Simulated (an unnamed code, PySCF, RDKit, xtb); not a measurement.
# Which structure has the formula CH2Si2?

Task: start from the formula CH2Si2, draw up candidate structures, narrow them down in stages, and characterise the one that lies lowest at 298.15 K.

Plan: many cheap relaxations first (GFN2-xTB), then density-functional screening, relaxation at r2SCAN-D4/def2-SVP, vibrations and a final energy. The numbers are computed, not measured.

## 1. Possible bonding patterns

A program enumerates the bonding patterns with one Lewis structure each (two rings at most, one unusual centre or charged pair), with their diastereomers. O–O, O–halogen and N–halogen bonds and N–N–N chains are not drawn. That gives 10 candidates.

| label | SMILES | spin |
| --- | --- | --- |
| c154 | [C+]#[Si-]=[SiH2] | singlet |
| c160 | C=[Si]=[Si] | triplet |
| c308 | C#[Si][SiH] | singlet |
| c418 | C#[Si][SiH] | triplet |
| c513 | [Si]=C=[SiH2] | singlet |
| c548 | [SiH]C#[SiH] | triplet |
| c605 | [SiH]C#[SiH] | singlet |
| c614 | C1=[Si]=[SiH]1 | singlet |
| c880 | [Si]=C=[SiH2] | triplet |
| c988 | C=[Si]=[Si] | singlet |

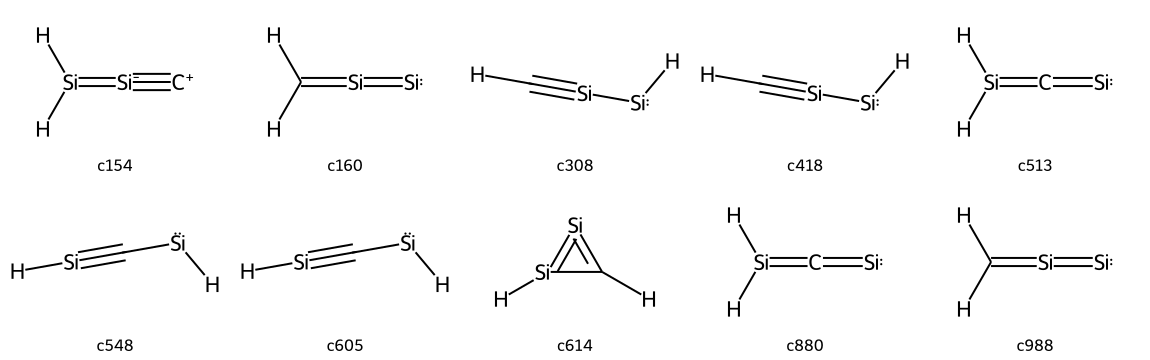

Structural formulas of the candidates.

Candidates are built by distance geometry, with a force field where one applies, in up to four conformers (letters a to d). 6 starts with atoms placed at random are added, to find patterns that the rules miss.

## 2. Search with GFN2-xTB

All 16 starts are relaxed the same way. One of them, c988a (enumerated, embedded by distance geometry and MMFF94), in full:

Input file start.xyz:

```xyz
5
c988a
C      1.559354    -0.950978     1.268527
Si     1.697686    -1.628625    -0.395898
Si    -0.252440    -1.553279    -1.484000
H      1.709988     0.099750     1.396543
H      1.314682    -1.563225     2.086291
```

On the command line:

```console
$ xtb start.xyz --gfn 2 --opt
```

The log of the run, cut to the lines that bear on the results:

```text
* xtb version 6.7.1
[...]
          :  # basis functions                  26          :
[...]
          :  # electrons                        14          :
[...]
          :  Hamiltonian                  GFN2-xTB          :
[...]
          :  net charge                          0          :
          :  unpaired electrons                  0          :
[...]
   *** convergence criteria satisfied after 18 iterations ***
[...]
   *** GEOMETRY OPTIMIZATION CONVERGED AFTER 17 ITERATIONS ***
[...]
   *** convergence criteria satisfied after 3 iterations ***
[...]
         ::                     SUMMARY                     ::
         :::::::::::::::::::::::::::::::::::::::::::::::::::::
         :: total energy              -6.460181905615 Eh    ::
         :: gradient norm              0.000337829891 Eh/a0 ::
         :: HOMO-LUMO gap              0.556517425638 eV    ::
         ::.................................................::
         :: SCC energy                -6.545599104250 Eh    ::
         :: -> isotropic ES            0.006283227068 Eh    ::
         :: -> anisotropic ES          0.003403674988 Eh    ::
         :: -> anisotropic XC         -0.036726877959 Eh    ::
         :: -> dispersion             -0.002955985676 Eh    ::
         :: repulsion energy           0.085417198635 Eh    ::
         :: add. restraining           0.000000000000 Eh    ::
         :: total charge              -0.000000000000 e     ::
         :::::::::::::::::::::::::::::::::::::::::::::::::::::
[...]
         7        2.0000           -0.2476131              -6.7379 (HOMO)
         8        0.0000           -0.2271615              -6.1814 (LUMO)
[...]
          | TOTAL ENERGY               -6.460181905615 Eh   |
          | GRADIENT NORM               0.000337829891 Eh/α |
          | HOMO-LUMO GAP               0.556517425638 eV   |
           -------------------------------------------------
[...]
```

## 3. What the search left

15 of the 16 relaxations converged; 2 ended on a minimum already found. 13 distinct structures remain:

| label | start | SMILES after | spin | energy (kcal/mol) | note |
| --- | --- | --- | --- | --- | --- |
| c391 | random and drawn | [Si]=C=[SiH2] | singlet | 0.0 |  |
| c988a | drawn | C=[Si]=[Si] | singlet | 7.0 |  |
| c960 | random | [CH2]1[Si][Si]1 ‡ | singlet | 9.1 |  |
| c065 | random | [CH]1[Si][SiH]1 ‡ | singlet | 9.3 |  |
| c696 | random and drawn | [Si][CH][SiH] ‡ | singlet | 13.5 |  |
| c308a | drawn | C#[Si][SiH] | singlet | 26.1 |  |
| c160a | drawn | [CH2]1[Si][Si]1 ‡ | triplet | 27.8 | bonds changed |
| c605a | drawn | [SiH]C#[SiH] | singlet | 30.5 |  |
| c003 | random | [C]1[SiH][SiH]1 ‡ | singlet | 43.1 |  |
| c154a | drawn | [C][Si][SiH2] ‡ | singlet | 43.7 |  |
| c418a | drawn | C#[Si][SiH] | triplet | 47.7 |  |
| c880a | drawn | [Si]=C=[SiH2] | triplet | 48.4 |  |
| c548a | drawn | [SiH]C#[SiH] | triplet | 52.4 |  |

‡ marks the bonded skeleton alone, with all bonds drawn single: no Lewis structure was assigned that passes a check against the bond lengths.

GFN2-xTB has no spin polarisation, so it can't rank spin states and is rough for open shells.

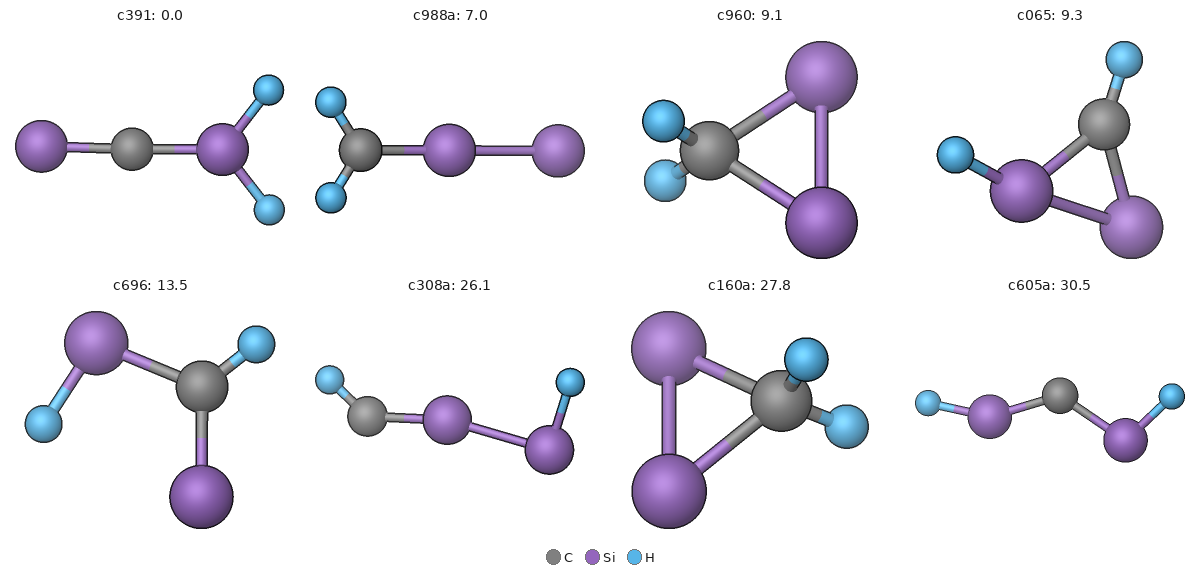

The 8 lowest minima that did not fall apart, with their GFN2-xTB energies in kcal/mol.

## 4. Single points on the low minima

A choice of the minima (the low ones first, few conformers of a pattern, up to a cap) and the lowest that fell apart get a single point at r2SCAN-D4/def2-SVP on the tight-binding geometry, and one at HF/STO-3G for comparison. The lowest singlets are also tried as triplets at the same geometry (label ending in t). The first, c391:

Input file input.yaml:

```yaml
basis:
  gaussian:
    orbitals: def2-SVP
crystal:
  periodic: [false, false, false]
  atoms:
    - {symbol: C, position_ang: [0.535639, -0.566028, -0.450863]}
    - {symbol: Si, position_ang: [-0.852173, 0.435951, -0.742286]}
    - {symbol: Si, position_ang: [1.948078, -1.533758, -0.133354]}
    - {symbol: H, position_ang: [-1.103095, 1.796917, -0.227549]}
    - {symbol: H, position_ang: [-2.031709, 0.099149, -1.562528]}
hamiltonian:
  xc: r2scan
  dispersion: d4
scf:
  lower_state_search: off
```

On the command line:

```console
$ dft run input.yaml --threads 1 --pin off --max-ram 2610MiB --events-out events.jsonl --progress --plain --runs-dir runs
```

The log of the run, cut to the lines that bear on the results:

```text
Warning: RAYON_NUM_THREADS=1 ignored (pool sized by the plan → 1); use --threads N
Functional definition: r2SCAN
  name "r2SCAN"
[...]
666 factors; their error is unknown
[...]
mean field -16813.16782247 eV, -617.8725211014 hartree, gradient 6.2e-6 eV, S^2 0.000000; 0 other end points of the search recorded, 0 dependent functions left out
reference -16813.16783136 eV, -617.8725214279 hartree; 18, 18 occupied and 42, 42 virtual orbitals, 666 factors
Total energy: -16813.19574104 eV, -617.8735470900 hartree
Checks for a lower state left out: stability, starts, cluster_reference, orbital_swaps, neighbouring_geometries, increment
```

Run time: 1.5 s. Hardware: 1 thread of Arm Neoverse V1, shared host.

Relative energies in kcal/mol, each column from its lowest structure that stays in one piece:

| label | SMILES | spin | GFN2-xTB | HF/STO-3G | r2SCAN-D4/def2-SVP |
| --- | --- | --- | --- | --- | --- |
| c065 | [CH]1[Si][SiH]1 ‡ | singlet | 9.3 | 2.4 | 0.0 |
| c696 | [Si][CH][SiH] ‡ | singlet | 13.5 | 5.0 | 5.6 |
| c391 | [Si]=C=[SiH2] | singlet | 0.0 | 41.6 | 15.5 |
| c160a | [CH2]1[Si][Si]1 ‡ | triplet | 27.8 | 0.9 | 16.6 |
| c960 | [CH2]1[Si][Si]1 ‡ | singlet | 9.1 | 0.0 | 27.2 |
| c988a | C=[Si]=[Si] | singlet | 7.0 | 63.1 | 30.0 |
| c696t | [Si][CH][SiH] ‡ | triplet | – | – | 40.6 |
| c548a | [SiH]C#[SiH] | triplet | 52.4 | 35.1 | 51.1 |
| c065t | [CH]1[Si][SiH]1 ‡ | triplet | – | – | 51.3 |
| c880a | [Si]=C=[SiH2] | triplet | 48.4 | 40.3 | 54.4 |
| c605a | [SiH]C#[SiH] | singlet | 30.5 | 74.3 | 55.5 |
| c308a | C#[Si][SiH] | singlet | 26.1 | 80.7 | 57.9 |
| c418a | C#[Si][SiH] | triplet | 47.7 | 58.9 | 72.6 |

‡ marks the bonded skeleton alone, with all bonds drawn single: no Lewis structure was assigned that passes a check against the bond lengths.

[end of part 1 of 3]
